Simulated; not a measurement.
**Molecular dynamics of BH₃O (part 3 of 5)**

BH₃O; RKS CAM-B3LYP/def2-SVP. It belongs to a series of runs on one base structure; here: dynamics from the start.

Geometry of the input (Å):
```
B  -0.0176  -0.0241  0.0101
O  -0.0020  -0.1087  1.3502
H  -0.8786  -0.1755  1.7469
H  1.0514  0.0612  -0.5386
H  -1.0627  -0.0344  -0.6015
```

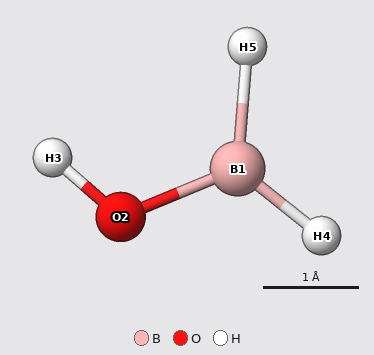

Figure 1. The geometry at step 47 of the log (ball-and-stick view, seen on its broad side; atoms are numbered from 1 in the order of the input).

**Trajectory as extended XYZ, continued**
```
5
Properties=species:S:1:pos:R:3:forces:R:3 step=22 time_fs=22.0 energy=-2769.54967 temperature=176.1
B    -0.0032   -0.0290    0.0150   -3.2259   0.1185  -0.0653
O    -0.0062   -0.1087    1.3428    0.5749  -0.0713   0.5352
H    -0.8530   -0.1674    1.7852   -0.3597  -0.0328  -0.0427
H     0.9984    0.0813   -0.5015    1.8109   0.0855  -0.9770
H    -1.1223   -0.0106   -0.6106    1.1998  -0.1000   0.5499
5
Properties=species:S:1:pos:R:3:forces:R:3 step=23 time_fs=23.0 energy=-2769.57766 temperature=244.3
B    -0.0055   -0.0292    0.0123   -2.7577   0.1408   0.0827
O    -0.0061   -0.1108    1.3443    0.8712   0.0069   0.1727
H    -0.8480   -0.1403    1.7849   -0.6892  -0.0986   0.1348
H     1.0081    0.0971   -0.4986    1.5227   0.0343  -0.8535
H    -1.1143   -0.0173   -0.6085    1.0529  -0.0834   0.4634
5
Properties=species:S:1:pos:R:3:forces:R:3 step=25 time_fs=25.0 energy=-2769.66164 temperature=446.7
B    -0.0163   -0.0291    0.0071   -0.0989   0.3147   0.1881
O    -0.0044   -0.1151    1.3476    0.3463   0.1353   0.0226
H    -0.8574   -0.0894    1.7880   -0.2366  -0.1865  -0.0660
H     1.0640    0.1287   -0.5138   -0.1227  -0.2209  -0.0791
H    -1.0717   -0.0328   -0.5929    0.1120  -0.0425  -0.0656
5
Properties=species:S:1:pos:R:3:forces:R:3 step=26 time_fs=26.0 energy=-2769.62432 temperature=356.7
B    -0.0225   -0.0287    0.0047    1.3496   0.3889   0.4236
O    -0.0031   -0.1171    1.3492   -0.1885   0.2334   0.0750
H    -0.8674   -0.0663    1.7895    0.2552  -0.2562  -0.2904
H     1.0944    0.1420   -0.5246   -0.8384  -0.3384   0.2460
H    -1.0460   -0.0413   -0.5845   -0.5779  -0.0277  -0.4541
5
Properties=species:S:1:pos:R:3:forces:R:3 step=27 time_fs=27.0 energy=-2769.55361 temperature=185.7
B    -0.0276   -0.0279    0.0027    2.4548   0.4248   0.7150
O    -0.0019   -0.1190    1.3509   -0.5706   0.3401   0.0450
H    -0.8749   -0.0457    1.7882    0.5848  -0.3309  -0.4200
H     1.1169    0.1520   -0.5330   -1.2939  -0.4142   0.4465
H    -1.0258   -0.0500   -0.5804   -1.1750  -0.0198  -0.7865
5
Properties=species:S:1:pos:R:3:forces:R:3 step=28 time_fs=28.0 energy=-2769.51159 temperature=83.3
B    -0.0304   -0.0268    0.0014    2.9468   0.4135   0.8754
O    -0.0011   -0.1207    1.3527   -0.6684   0.4254  -0.1105
H    -0.8769   -0.0282    1.7829    0.6204  -0.3834  -0.3933
H     1.1270    0.1581   -0.5371   -1.4857  -0.4448   0.5285
H    -1.0168   -0.0590   -0.5839   -1.4131  -0.0107  -0.9001
5
Properties=species:S:1:pos:R:3:forces:R:3 step=29 time_fs=29.0 energy=-2769.53033 temperature=126.8
B    -0.0306   -0.0253    0.0008    2.7106   0.3447   0.7990
O    -0.0006   -0.1222    1.3543   -0.4646   0.4670  -0.3746
H    -0.8729   -0.0143    1.7738    0.3491  -0.3938  -0.2137
H     1.1228    0.1600   -0.5362   -1.4266  -0.4314   0.5018
H    -1.0213   -0.0681   -0.5960   -1.1684   0.0136  -0.7125
5
Properties=species:S:1:pos:R:3:forces:R:3 step=30 time_fs=30.0 energy=-2769.58144 temperature=250.3
B    -0.0284   -0.0234    0.0009    1.8738   0.2137   0.5676
O    -0.0005   -0.1233    1.3558   -0.0532   0.4630  -0.6861
H    -0.8656   -0.0042    1.7627   -0.1279  -0.3620   0.0577
H     1.1050    0.1577   -0.5304   -1.1125  -0.3739   0.3640
H    -1.0371   -0.0771   -0.6149   -0.5802   0.0592  -0.3032
5
Properties=species:S:1:pos:R:3:forces:R:3 step=32 time_fs=32.0 energy=-2769.59812 temperature=292.6
B    -0.0200   -0.0194    0.0025   -0.6401  -0.1857   0.3245
O     0.0000   -0.1248    1.3573    0.4592   0.4463  -0.9999
H    -0.8590    0.0061    1.7444   -0.7311  -0.3018   0.3930
H     1.0429    0.1434   -0.5110    0.2833  -0.1346  -0.2653
H    -1.0789   -0.0928   -0.6572    0.6288   0.1758   0.5477
5
Properties=species:S:1:pos:R:3:forces:R:3 step=33 time_fs=33.0 energy=-2769.54765 temperature=169.8
B    -0.0161   -0.0175    0.0038   -1.8448  -0.3904   0.4213
O     0.0006   -0.1252    1.3572    0.1872   0.4997  -0.8427
H    -0.8654    0.0068    1.7404   -0.4725  -0.3398   0.2877
H     1.0119    0.1336   -0.5032    1.1596   0.0078  -0.6692
H    -1.0935   -0.0984   -0.6723    0.9705   0.2227   0.8028
5
Properties=species:S:1:pos:R:3:forces:R:3 step=34 time_fs=34.0 energy=-2769.50287 temperature=63.0
B    -0.0138   -0.0159    0.0054   -2.5776  -0.5278   0.4915
O     0.0013   -0.1252    1.3565   -0.3024   0.5732  -0.5489
H    -0.8764    0.0043    1.7392    0.0230  -0.4020   0.0761
H     0.9920    0.1239   -0.5019    1.7570   0.1034  -0.9375
H    -1.0987   -0.1019   -0.6798    1.1000   0.2532   0.9189
5
Properties=species:S:1:pos:R:3:forces:R:3 step=35 time_fs=35.0 energy=-2769.51061 temperature=83.2
B    -0.0138   -0.0149    0.0075   -2.5200  -0.5574   0.3585
O     0.0019   -0.1249    1.3555   -0.7323   0.6206  -0.2492
H    -0.8872   -0.0020    1.7388    0.4704  -0.4426  -0.1090
H     0.9889    0.1152   -0.5096    1.7587   0.1145  -0.9008
H    -1.0935   -0.1030   -0.6785    1.0233   0.2648   0.9004
5
Properties=species:S:1:pos:R:3:forces:R:3 step=36 time_fs=36.0 energy=-2769.57045 temperature=228.7
B    -0.0161   -0.0143    0.0099   -1.6789  -0.4931   0.0282
O     0.0020   -0.1243    1.3544   -0.9085   0.6153  -0.0398
H    -0.8935   -0.0127    1.7372    0.6689  -0.4351  -0.1790
H     1.0027    0.1075   -0.5259    1.1773   0.0573  -0.5543
H    -1.0784   -0.1015   -0.6686    0.7412   0.2556   0.7449
5
Properties=species:S:1:pos:R:3:forces:R:3 step=38 time_fs=38.0 energy=-2769.63628 temperature=392.7
B    -0.0240   -0.0144    0.0145    1.0111  -0.2755  -0.4662
O     0.0007   -0.1218    1.3521   -0.3514   0.4707  -0.0131
H    -0.8880   -0.0460    1.7297    0.1662  -0.3022   0.0737
H     1.0560    0.0931   -0.5698   -0.4287  -0.0708   0.3804
H    -1.0315   -0.0915   -0.6301   -0.3972   0.1778   0.0252
5
Properties=species:S:1:pos:R:3:forces:R:3 step=39 time_fs=39.0 energy=-2769.59079 temperature=285.1
B    -0.0272   -0.0148    0.0162    2.1964  -0.1854  -0.4435
O    -0.0005   -0.1202    1.3510    0.1563   0.3810  -0.1057
H    -0.8810   -0.0674    1.7261   -0.3022  -0.2284   0.2836
H     1.0803    0.0851   -0.5885   -0.9704  -0.0938   0.6980
H    -1.0106   -0.0837   -0.6084   -1.0800   0.1266  -0.4324
5
Properties=species:S:1:pos:R:3:forces:R:3 step=40 time_fs=40.0 energy=-2769.54142 temperature=168.4
B    -0.0284   -0.0155    0.0176    2.8924  -0.1286  -0.3934
O    -0.0015   -0.1183    1.3498    0.4874   0.3067  -0.1118
H    -0.8769   -0.0910    1.7252   -0.5790  -0.1777   0.3963
H     1.0953    0.0762   -0.6006   -1.2586  -0.0906   0.8696
H    -1.0000   -0.0747   -0.5908   -1.5423   0.0901  -0.7606
5
Properties=species:S:1:pos:R:3:forces:R:3 step=41 time_fs=41.0 energy=-2769.54367 temperature=175.0
B    -0.0271   -0.0162    0.0186    2.8701  -0.1087  -0.4815
O    -0.0022   -0.1162    1.3485    0.4482   0.2353   0.0631
H    -0.8784   -0.1164    1.7281   -0.4695  -0.1366   0.3233
H     1.0984    0.0664   -0.6043   -1.3054  -0.0680   0.9026
H    -1.0041   -0.0648   -0.5804   -1.5434   0.0780  -0.8076
5
Properties=species:S:1:pos:R:3:forces:R:3 step=42 time_fs=42.0 energy=-2769.59868 temperature=308.9
B    -0.0232   -0.0170    0.0192    2.1211  -0.1135  -0.7012
O    -0.0027   -0.1139    1.3473    0.1037   0.1392   0.3813
H    -0.8843   -0.1432    1.7341   -0.0456  -0.0737   0.0949
H     1.0889    0.0560   -0.5995   -1.1134  -0.0305   0.7972
H    -1.0231   -0.0541   -0.5778   -1.0658   0.0785  -0.5722
5
Properties=species:S:1:pos:R:3:forces:R:3 step=43 time_fs=43.0 energy=-2769.65528 temperature=448.6
B    -0.0174   -0.0180    0.0191    0.8698  -0.1242  -0.8703
O    -0.0031   -0.1116    1.3462   -0.2905   0.0126   0.6982
H    -0.8907   -0.1707    1.7411    0.4254   0.0214  -0.1658
H     1.0687    0.0452   -0.5869   -0.6691   0.0189   0.5416
H    -1.0522   -0.0427   -0.5807   -0.3355   0.0713  -0.2036
5
Properties=species:S:1:pos:R:3:forces:R:3 step=45 time_fs=45.0 energy=-2769.62309 temperature=373.2
B    -0.0048   -0.0202    0.0168   -2.0382  -0.1220  -0.4786
O    -0.0045   -0.1070    1.3456   -0.4151  -0.2217   0.8392
H    -0.8887   -0.2243    1.7486    0.6565   0.2065  -0.3610
H     1.0156    0.0247   -0.5501    0.8722   0.1305  -0.3701
H    -1.1136   -0.0179   -0.5890    0.9246   0.0066   0.3704
5
Properties=species:S:1:pos:R:3:forces:R:3 step=46 time_fs=46.0 energy=-2769.55826 temperature=216.7
B    -0.0005   -0.0215    0.0148   -3.1133  -0.0932  -0.0538
O    -0.0057   -0.1048    1.3460   -0.0386  -0.2652   0.6071
H    -0.8781   -0.2486    1.7472    0.3038   0.2303  -0.2244
H     0.9974    0.0160   -0.5346    1.5980   0.1690  -0.8090
H    -1.1337   -0.0052   -0.5890    1.2500  -0.0410   0.4801
5
Properties=species:S:1:pos:R:3:forces:R:3 step=47 time_fs=47.0 energy=-2769.52666 temperature=140.7
B     0.0009   -0.0229    0.0128   -3.4581  -0.0360   0.2168
O    -0.0068   -0.1029    1.3468    0.4991  -0.2497   0.2662
H    -0.8645   -0.2707    1.7438   -0.2262   0.1943   0.0121
H     0.9945    0.0089   -0.5267    1.8318   0.1804  -0.9713
H    -1.1419    0.0071   -0.5843    1.3533  -0.0891   0.4763
5
Properties=species:S:1:pos:R:3:forces:R:3 step=48 time_fs=48.0 energy=-2769.55437 temperature=207.1
B    -0.0007   -0.0243    0.0109   -2.9192   0.0420   0.2231
O    -0.0077   -0.1010    1.3478    0.9392  -0.2198  -0.0346
H    -0.8530   -0.2911    1.7404   -0.6683   0.1416   0.2217
H     1.0092    0.0035   -0.5282    1.4156   0.1671  -0.7748
H    -1.1371    0.0187   -0.5751    1.2327  -0.1309   0.3646
5
Properties=species:S:1:pos:R:3:forces:R:3 step=49 time_fs=49.0 energy=-2769.60794 temperature=336.8
B    -0.0049   -0.0256    0.0093   -1.7217   0.1201   0.1021
O    -0.0080   -0.0993    1.3487    1.0159  -0.2504  -0.1592
H    -0.8479   -0.3101    1.7391   -0.7507   0.1476   0.2705
H     1.0375   -0.0003   -0.5370    0.5787   0.1416  -0.3551
H    -1.1205    0.0289   -0.5624    0.8778  -0.1590   0.1417
5
Properties=species:S:1:pos:R:3:forces:R:3 step=50 time_fs=50.0 energy=-2769.62960 temperature=389.8
B    -0.0107   -0.0269    0.0077   -0.2457   0.1773   0.0707
O    -0.0077   -0.0977    1.3496    0.6872  -0.3779  -0.0940
H    -0.8500   -0.3277    1.7405   -0.4306   0.2512   0.1330
H     1.0713   -0.0027   -0.5493   -0.3021   0.1151   0.0809
H    -1.0954    0.0377   -0.5483    0.2912  -0.1658  -0.1906
5
Properties=species:S:1:pos:R:3:forces:R:3 step=52 time_fs=52.0 energy=-2769.51919 temperature=123.4
B    -0.0216   -0.0289    0.0049    2.3375   0.2095   0.4794
O    -0.0061   -0.0954    1.3512   -0.2421  -0.7071   0.1255
H    -0.8619   -0.3544    1.7449    0.4521   0.5418  -0.2497
H     1.1241   -0.0045   -0.5685   -1.3965   0.0757   0.6004
H    -1.0439    0.0508   -0.5293   -1.1510  -0.1199  -0.9556
5
Properties=species:S:1:pos:R:3:forces:R:3 step=53 time_fs=53.0 energy=-2769.47824 temperature=25.0
B    -0.0245   -0.0297    0.0040    2.8753   0.2202   0.6501
O    -0.0054   -0.0948    1.3521   -0.4040  -0.7675   0.0831
H    -0.8632   -0.3607    1.7443    0.5663   0.5893  -0.2843
H     1.1325   -0.0042   -0.5705   -1.5419   0.0642   0.6637
H    -1.0312    0.0555   -0.5318   -1.4956  -0.1062  -1.1127
5
Properties=species:S:1:pos:R:3:forces:R:3 step=54 time_fs=54.0 energy=-2769.50701 temperature=94.3
B    -0.0248   -0.0302    0.0038    2.6376   0.2575   0.6079
O    -0.0049   -0.0947    1.3531   -0.2674  -0.7189  -0.0859
H    -0.8591   -0.3613    1.7410    0.3670   0.5328  -0.1728
H     1.1261   -0.0033   -0.5660   -1.4317   0.0590   0.6088
H    -1.0329    0.0592   -0.5449   -1.3054  -0.1304  -0.9579
5
Properties=species:S:1:pos:R:3:forces:R:3 step=55 time_fs=55.0 energy=-2769.57609 temperature=262.4
B    -0.0227   -0.0306    0.0040    1.7276   0.3129   0.4121
O    -0.0046   -0.0950    1.3540    0.1025  -0.5830  -0.3414
H    -0.8515   -0.3568    1.7360   -0.0737   0.3948   0.0468
H     1.1060   -0.0019   -0.5558   -1.0570   0.0617   0.4303
H    -1.0470    0.0616   -0.5673   -0.6993  -0.1863  -0.5478
5
Properties=species:S:1:pos:R:3:forces:R:3 step=56 time_fs=56.0 energy=-2769.62143 temperature=375.3
B    -0.0191   -0.0306    0.0046    0.4217   0.3550   0.2449
O    -0.0043   -0.0956    1.3547    0.5129  -0.4265  -0.5909
H    -0.8446   -0.3485    1.7315   -0.5534   0.2424   0.2774
H     1.0756    0.0002   -0.5413   -0.4057   0.0744   0.1182
H    -1.0679    0.0622   -0.5949    0.0245  -0.2453  -0.0497
5
Properties=species:S:1:pos:R:3:forces:R:3 step=57 time_fs=57.0 energy=-2769.60826 temperature=346.3
B    -0.0151   -0.0303    0.0054   -1.0023   0.3595   0.2341
O    -0.0036   -0.0966    1.3550    0.6850  -0.3378  -0.7041
H    -0.8429   -0.3378    1.7296   -0.7834   0.1641   0.3863
H     1.0414    0.0029   -0.5257    0.4718   0.0980  -0.3074
H    -1.0886    0.0606   -0.6232    0.6290  -0.2837   0.3910
5
Properties=species:S:1:pos:R:3:forces:R:3 step=59 time_fs=59.0 energy=-2769.51192 temperature=117.4
B    -0.0109   -0.0288    0.0078   -2.9026   0.2698   0.3672
O    -0.0012   -0.0990    1.3545   -0.0667  -0.4319  -0.3385
H    -0.8603   -0.3114    1.7361   -0.1011   0.2911   0.0744
H     0.9946    0.0116   -0.5074    1.8907   0.1481  -0.9889
H    -1.1084    0.0489   -0.6656    1.1797  -0.2770   0.8858
5
Properties=species:S:1:pos:R:3:forces:R:3 step=60 time_fs=60.0 energy=-2769.52860 temperature=159.3
B    -0.0124   -0.0277    0.0095   -2.6967   0.2201   0.1591
O     0.0002   -0.1007    1.3539   -0.5917  -0.4796  -0.0470
H    -0.8728   -0.2944    1.7415    0.4040   0.3577  -0.1514
H     0.9958    0.0180   -0.5112    1.7568   0.1419  -0.8910
H    -1.1022    0.0390   -0.6750    1.1277  -0.2401   0.9304
5
Properties=species:S:1:pos:R:3:forces:R:3 step=61 time_fs=61.0 energy=-2769.59315 temperature=317.5
B    -0.0163   -0.0264    0.0114   -1.7159   0.1846  -0.2203
O     0.0011   -0.1026    1.3532   -0.8940  -0.4509   0.1502
H    -0.8816   -0.2739    1.7454    0.6879   0.3495  -0.2705
H     1.0139    0.0257   -0.5236    1.0559   0.1049  -0.4950
H    -1.0851    0.0267   -0.6755    0.8660  -0.1881   0.8356
5
Properties=species:S:1:pos:R:3:forces:R:3 step=62 time_fs=62.0 energy=-2769.64961 temperature=458.5
B    -0.0218   -0.0249    0.0130   -0.3321   0.1537  -0.5345
O     0.0016   -0.1047    1.3526   -0.8768  -0.3447   0.1875
H    -0.8837   -0.2500    1.7468    0.6516   0.2676  -0.2390
H     1.0421    0.0345   -0.5408    0.1645   0.0509  -0.0026
H    -1.0597    0.0127   -0.6680    0.3928  -0.1275   0.5886
5
Properties=species:S:1:pos:R:3:forces:R:3 step=63 time_fs=63.0 energy=-2769.65350 temperature=471.3
B    -0.0275   -0.0232    0.0142    1.1124   0.1172  -0.6016
O     0.0015   -0.1071    1.3521   -0.5599  -0.1902   0.0637
H    -0.8796   -0.2235    1.7459    0.3167   0.1433  -0.0700
H     1.0720    0.0438   -0.5580   -0.6017  -0.0025   0.4142
H    -1.0304   -0.0027   -0.6548   -0.2675  -0.0678   0.1937
5
Properties=species:S:1:pos:R:3:forces:R:3 step=64 time_fs=64.0 energy=-2769.60295 temperature=350.9
B    -0.0323   -0.0215    0.0148    2.3717   0.0761  -0.4276
O     0.0010   -0.1097    1.3517   -0.0848  -0.0317  -0.1466
H    -0.8725   -0.1955    1.7443   -0.1697   0.0215   0.1651
H     1.0962    0.0532   -0.5714   -1.1166  -0.0447   0.6875
H    -1.0036   -0.0187   -0.6398   -1.0007  -0.0211  -0.2784
5
Properties=species:S:1:pos:R:3:forces:R:3 step=66 time_fs=66.0 energy=-2769.53237 temperature=184.4
B    -0.0348   -0.0178    0.0151    3.2881  -0.0177  -0.1265
O     0.0002   -0.1147    1.3505    0.3265   0.1797  -0.2570
H    -0.8666   -0.1394    1.7476   -0.5536  -0.1089   0.3325
H     1.1103    0.0703   -0.5771   -1.3794  -0.0844   0.8109
H    -0.9840   -0.0513   -0.6212   -1.6817   0.0313  -0.7599
5
Properties=species:S:1:pos:R:3:forces:R:3 step=67 time_fs=67.0 energy=-2769.58320 temperature=307.5
B    -0.0317   -0.0160    0.0151    2.6079  -0.1016  -0.2681
O     0.0001   -0.1171    1.3496    0.0157   0.2586  -0.0129
H    -0.8715   -0.1126    1.7540   -0.1997  -0.1526   0.1387
H     1.0975    0.0778   -0.5683   -1.1409  -0.0782   0.6737
H    -0.9977   -0.0674   -0.6223   -1.2830   0.0738  -0.5314
5
Properties=species:S:1:pos:R:3:forces:R:3 step=68 time_fs=68.0 energy=-2769.64137 temperature=450.1
B    -0.0263   -0.0142    0.0148    1.3351  -0.2274  -0.4431
O     0.0000   -0.1194    1.3487   -0.4104   0.3519   0.3009
H    -0.8784   -0.0871    1.7618    0.2798  -0.2180  -0.1286
H     1.0738    0.0845   -0.5531   -0.6351  -0.0489   0.3915
H    -1.0238   -0.0827   -0.6286   -0.5695   0.1424  -0.1207
5
Properties=species:S:1:pos:R:3:forces:R:3 step=69 time_fs=69.0 energy=-2769.64863 temperature=469.9
B    -0.0196   -0.0126    0.0142   -0.2297  -0.3856  -0.4354
O    -0.0003   -0.1214    1.3480   -0.6918   0.4512   0.5247
H    -0.8826   -0.0637    1.7684    0.6146  -0.2964  -0.3328
H     1.0439    0.0908   -0.5340    0.1336   0.0084  -0.0359
H    -1.0555   -0.0968   -0.6360    0.1732   0.2224   0.2795
5
Properties=species:S:1:pos:R:3:forces:R:3 step=70 time_fs=70.0 energy=-2769.59362 temperature=337.8
B    -0.0131   -0.0114    0.0131   -1.7733  -0.5522  -0.1914
O    -0.0011   -0.1232    1.3476   -0.6818   0.5305   0.5637
H    -0.8809   -0.0430    1.7718    0.6510  -0.3602  -0.3890
H     1.0152    0.0972   -0.5152    1.0419   0.0881  -0.5427
H    -1.0855   -0.1088   -0.6407    0.7623   0.2938   0.5594
```

Timing: the CAM-B3LYP/def2-SVP dynamics run behind this (5 atoms in its input) needed 91 s (wall time) on one thread of Arm Neoverse V2, with a peak memory of 0.082 GiB. Command: `dft run input.yaml --threads 1 --pin off --max-ram 2048MiB --backend cpu --events-out ev --progress --plain --runs-dir out`. The host was shared, and the program was a development build.
